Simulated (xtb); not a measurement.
Geometry relaxation, with input and output: CH₅ClGa (charge −1) (part 1 of 3)

The run: geometry relaxation of CH₅ClGa, charge −1, SMILES [CH3][GaH2-][Cl]. Method and program: GFN1-xTB (xtb 6.7.1).

The geometry comes from this level: GFN2-xTB.

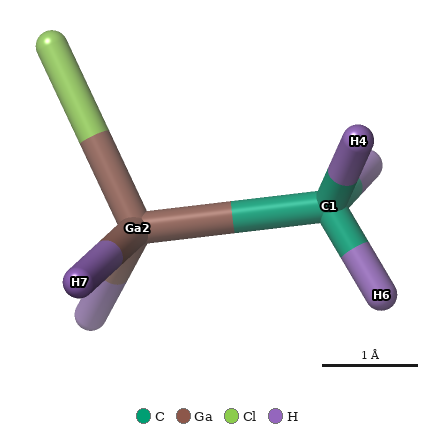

Figure 1. The starting structure (stick view, seen on its broad side; atoms are numbered from 1 in the order of the input). Sticks mark near contacts. Bond lengths as drawn: Cl–Ga 2.14 Å, C–Ga 2.03 Å, C–H 1.10 Å and Ga–H 1.57 Å.

## Input (geom.xyz)
```
8
start
C     -0.63796000     0.87165000    -0.22570000
Ga     0.48970000    -0.79619000     0.04554000
Cl     1.48019000    -0.64431000     1.93443000
H     -0.03420000     1.78909000    -0.19147000
H     -1.40083000     0.98311000     0.55750000
H     -1.17530000     0.89288000    -1.18226000
H      1.62129000    -0.97224000    -1.02527000
H     -0.34289000    -2.12399000     0.08722000
```

Hardware: 1 thread of Arm Neoverse N1, 98 GiB of memory available, shared host.

Command:
```bash
xtb geom.xyz --ohess vtight --gfn 1 -c -1 > geom.out
```

## The program's output
```
* xtb version 6.7.1
   ID    Z sym.   atoms
    1    6 C      1
    2   31 Ga     2
    3   17 Cl     3
    4    1 H      4-8

           -------------------------------------------------
          |                Calculation Setup                |
           -------------------------------------------------

          program call               : xtb geom.xyz --ohess vtight --gfn 1 -c -1
          coordinate file            : geom.xyz
          omp threads                :                     1

           -------------------------------------------------
          |                 G F N 1 - x T B                 |
           -------------------------------------------------

      * Hamiltonian:
        H0-scaling (s, p, d)           1.850000    2.250000    2.000000
        zeta-weighting                 0.000000
      * Dispersion:
        s8                             2.400000
        a1                             0.630000
        a2                             5.000000
        s9                             0.000000
      * Repulsion:
        kExp                           1.500000
        rExp                           1.000000
      * Coulomb:
        alpha                          2.000000
        third order                    atomic
        anisotropic                    false
      * Halogen bond correction:
        rad-scale                      1.300000
        damping                        0.440000

          ...................................................
          :                      SETUP                      :
          :.................................................:
          :  # basis functions                  34          :
          :  # atomic orbitals                  32          :
          :  # shells                           18          :
          :  # electrons                        20          :
          :  # halogen bonds                     0          :
          :  max. iterations                   250          :
          :  Hamiltonian                  GFN1-xTB          :
          :  restarted?                      false          :
          :  GBSA solvation                  false          :
          :  PC potential                    false          :
          :  electronic temp.          300.0000000     K    :
          :  accuracy                    1.0000000          :
          :  -> integral cutoff          0.2500000E+02      :
          :  -> integral neglect         0.1000000E-07      :
          :  -> SCF convergence          0.1000000E-05 Eh   :
          :  -> wf. convergence          0.2000000E-04 e    :
          :  Broyden damping             0.4000000          :
          :  net charge                         -1          :
          :  unpaired electrons                  0          :
          ...................................................

 iter      E             dE          RMSdq      gap      omega  full diag
   1    -10.7444667 -0.107445E+02  0.669E+00    7.63       0.0  T
   2    -10.7662067 -0.217401E-01  0.406E+00    7.45       1.0  T
   3    -10.7666253 -0.418602E-03  0.575E-01    7.42       1.0  T
   4    -10.7672249 -0.599592E-03  0.452E-02    7.46       1.0  T
   5    -10.7672329 -0.798040E-05  0.230E-02    7.46       1.5  T
   6    -10.7672333 -0.383739E-06  0.534E-03    7.45       6.6  T
   7    -10.7672333 -0.170135E-07  0.668E-04    7.45      52.9  T
   8    -10.7672333 -0.561538E-09  0.114E-04    7.45     309.9  T
   9    -10.7672333 -0.311555E-10  0.294E-05    7.45    1202.0  T

   *** convergence criteria satisfied after 9 iterations ***

         #    Occupation            Energy/Eh            Energy/eV
      -------------------------------------------------------------
         1        2.0000           -0.7113993             -19.3582
       ...           ...                  ...                  ...
         4        2.0000           -0.3310321              -9.0078
         5        2.0000           -0.3296235              -8.9695
         6        2.0000           -0.3091244              -8.4117
         7        2.0000           -0.3072292              -8.3601
         8        2.0000           -0.2909958              -7.9184
         9        2.0000           -0.2461350              -6.6977
        10        2.0000           -0.2331614              -6.3446 (HOMO)
        11                          0.0407596               1.1091 (LUMO)
        12                          0.0656171               1.7855
        13                          0.0780087               2.1227
        14                          0.0967373               2.6324
        15                          0.1066845               2.9030
       ...                                ...                  ...
        32                          1.0030892              27.2954
      -------------------------------------------------------------
                  HL-Gap            0.2739210 Eh            7.4538 eV
             Fermi-level           -0.0962009 Eh           -2.6178 eV

 SCC (total)                   0 d,  0 h,  0 min,  0.009 sec
 SCC setup                      ...        0 min,  0.000 sec (  1.068%)
 Dispersion                     ...        0 min,  0.000 sec (  0.396%)
 classical contributions        ...        0 min,  0.000 sec (  0.089%)
 integral evaluation            ...        0 min,  0.002 sec ( 22.730%)
 iterations                     ...        0 min,  0.003 sec ( 32.293%)
 molecular gradient             ...        0 min,  0.004 sec ( 41.238%)
 printout                       ...        0 min,  0.000 sec (  2.014%)

         :::::::::::::::::::::::::::::::::::::::::::::::::::::
         ::                     SUMMARY                     ::
         :::::::::::::::::::::::::::::::::::::::::::::::::::::
         :: total energy             -10.698511096320 Eh    ::
         :: gradient norm              0.049590653597 Eh/a0 ::
         :: HOMO-LUMO gap              7.453768855653 eV    ::
         ::.................................................::
         :: SCC energy               -10.767233289590 Eh    ::
         :: -> electrostatic           0.092087517446 Eh    ::
         :: repulsion energy           0.070846586419 Eh    ::
         :: dispersion energy         -0.002124393150 Eh    ::
         :: halogen bond corr.         0.000000000000 Eh    ::
         :: add. restraining           0.000000000000 Eh    ::
         :: total charge              -1.000000000000 e     ::
         :::::::::::::::::::::::::::::::::::::::::::::::::::::

      -----------------------------------------------------------
     |                   =====================                   |
     |                        A N C O P T                        |
     |                   =====================                   |
     |               Approximate Normal Coordinate               |
     |                Rational Function Optimizer                |
      -----------------------------------------------------------

          ...................................................
          :                      SETUP                      :
          :.................................................:
          :   optimization level         verytight          :
          :   max. optcycles                   200          :
          :   ANC micro-cycles                  20          :
          :   degrees of freedom                18          :
          :.................................................:
          :   RF solver                   davidson          :
          :   write xtbopt.log                true          :
          :   linear?                        false          :
          :   energy convergence         0.1000000E-06 Eh   :
          :   grad. convergence          0.2000000E-03 Eh/α :
          :   maximum RF displ.          1.0000000          :
          :   Hlow (freq-cutoff)         0.1000000E-01      :
          :   Hmax (freq-cutoff)         5.0000000          :
          :   S6 in model hess.         20.0000000          :
          ...................................................

generating ANC from exact Hessian ...
Using Lindh-Hessian (1995)
 Shifting diagonal of input Hessian by    8.0620168483256996E-003
 Lowest  eigenvalues of input Hessian
    0.000000    0.000000    0.000000    0.000000    0.000000    0.000000
    0.010000    0.010436    0.012073    0.012893    0.014039    0.016238
    0.030676    0.031308    0.075811    0.112789    0.113185    0.169275
 Highest eigenvalues
    0.275552    0.349350    0.377167    0.774772    1.012036    1.018276

........................................................................
.............................. CYCLE    1 ..............................
........................................................................

 iter      E             dE          RMSdq      gap      omega  full diag
   1    -10.7672333 -0.107672E+02  0.306E-06    7.45       0.0  T
   2    -10.7672333 -0.195399E-13  0.138E-06    7.45   25537.9  T
   3    -10.7672333  0.710543E-14  0.251E-07    7.45  100000.0  T
     SCC iter.                  ...        0 min,  0.001 sec
     gradient                   ...        0 min,  0.003 sec
 * total energy  :   -10.6985111 Eh     change       -0.6092904E-12 Eh
   gradient norm :     0.0495907 Eh/α   predicted     0.0000000E+00 (-100.00%)
   displ. norm   :     0.3066367 α      lambda       -0.1266036E-01
   maximum displ.:     0.1970717 α      in ANC's #9, #12, #13, ...

........................................................................
.............................. CYCLE    2 ..............................
........................................................................

 iter      E             dE          RMSdq      gap      omega  full diag
   1    -10.7654362 -0.107654E+02  0.332E-01    7.43       0.0  T
   2    -10.7655932 -0.156982E-03  0.161E-01    7.43       1.0  T
   3    -10.7656222 -0.289480E-04  0.354E-02    7.44       1.0  T
   4    -10.7656225 -0.365564E-06  0.287E-03    7.44      12.3  T
   5    -10.7656225 -0.313793E-07  0.136E-03    7.44      25.9  T
   6    -10.7656226 -0.199333E-08  0.195E-04    7.44     181.6  T
   7    -10.7656226 -0.452776E-10  0.662E-05    7.44     533.9  T
     SCC iter.                  ...        0 min,  0.002 sec
     gradient                   ...        0 min,  0.003 sec
 * total energy  :   -10.7043968 Eh     change       -0.5885681E-02 Eh
   gradient norm :     0.0062236 Eh/α   predicted    -0.6925382E-02 (  17.66%)
   displ. norm   :     0.1862016 α      lambda       -0.6978409E-03
   maximum displ.:     0.1736120 α      in ANC's #5, #6, #12, ...

........................................................................
.............................. CYCLE    3 ..............................
........................................................................

 iter      E             dE          RMSdq      gap      omega  full diag
   1    -10.7653232 -0.107653E+02  0.875E-02    7.45       0.0  T
   2    -10.7653573 -0.340744E-04  0.363E-02    7.45       1.0  T
   3    -10.7653589 -0.162894E-05  0.156E-02    7.44       2.3  T
   4    -10.7653590 -0.900826E-07  0.240E-03    7.44      14.7  T
   5    -10.7653590 -0.462281E-08  0.240E-04    7.44     147.1  T
   6    -10.7653590 -0.101670E-09  0.468E-05    7.44     756.2  T
   7    -10.7653590 -0.147793E-11  0.117E-05    7.44    3011.0  T
     SCC iter.                  ...        0 min,  0.002 sec
     gradient                   ...        0 min,  0.004 sec
 * total energy  :   -10.7045102 Eh     change       -0.1134611E-03 Eh
   gradient norm :     0.0035247 Eh/α   predicted    -0.3610167E-03 ( 218.19%)
   displ. norm   :     0.0843416 α      lambda       -0.2383663E-03
   maximum displ.:     0.0783430 α      in ANC's #5, #8, #6, ...

........................................................................
.............................. CYCLE    4 ..............................
........................................................................

 iter      E             dE          RMSdq      gap      omega  full diag
   1    -10.7658046 -0.107658E+02  0.295E-02    7.44       0.0  T
   2    -10.7658091 -0.447006E-05  0.103E-02    7.44       3.4  T
   3    -10.7658092 -0.131713E-06  0.477E-03    7.44       7.4  T
   4    -10.7658092 -0.366011E-08  0.555E-04    7.44      63.7  T
   5    -10.7658092 -0.353062E-09  0.374E-05    7.44     944.1  T
   6    -10.7658092 -0.336442E-11  0.323E-06    7.44   10938.5  T
     SCC iter.                  ...        0 min,  0.001 sec
     gradient                   ...        0 min,  0.003 sec
 * total energy  :   -10.7046300 Eh     change       -0.1198097E-03 Eh
   gradient norm :     0.0009181 Eh/α   predicted    -0.1200303E-03 (   0.18%)
   displ. norm   :     0.0463879 α      lambda       -0.1730681E-04
   maximum displ.:     0.0383022 α      in ANC's #6, #2, #8, ...
```

Cost: the xtb run behind this (8 atoms in its input) took 0.42 s on one thread of Arm Neoverse N1. The machine was shared with other jobs, which can slow a run.
